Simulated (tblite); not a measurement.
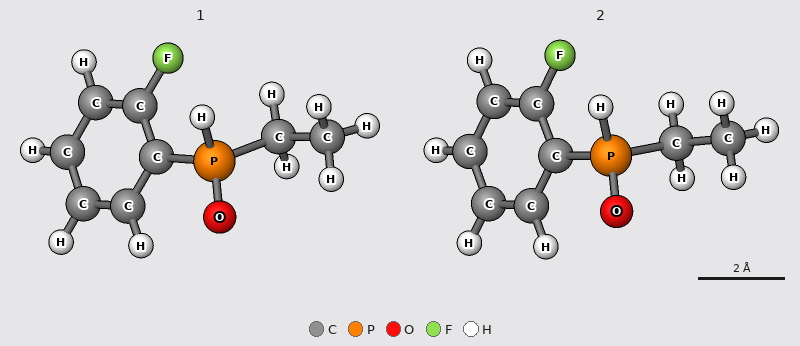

Two geometries of C$_{8}$H$_{10}$FOP, drawn at one scale. One is the start of a relaxation, the other its converged end. A ball-and-stick model, seen at a tilt.

All numbers below come from GFN2-xTB geometry optimisation, gas phase (tblite). 

Which of the two is the end point?

Structure 1 is the relaxed one. The energy falls by 17.3 kJ/mol in 83 geometry steps. An H atom moves most after the best rigid fit: 0.33 Å. Largest moves by element: H 0.33 Å, F 0.29 Å, O 0.22 Å, P 0.18 Å, C 0.16 Å. Some distances before and after: C–P 1.780 → 1.814 Å, O–P 1.496 → 1.463 Å, H–P 1.417 → 1.396 Å, C–H 1.096 → 1.079 Å. Among the angles between lasting bonds that change: C–P–O 108.1° → 114.6°, C–P–H 108.2° → 103.6°, C–C–P 111.6° → 107.9°. Cost: 1.3 s on 1 thread of Arm Neoverse N1 (shared host).
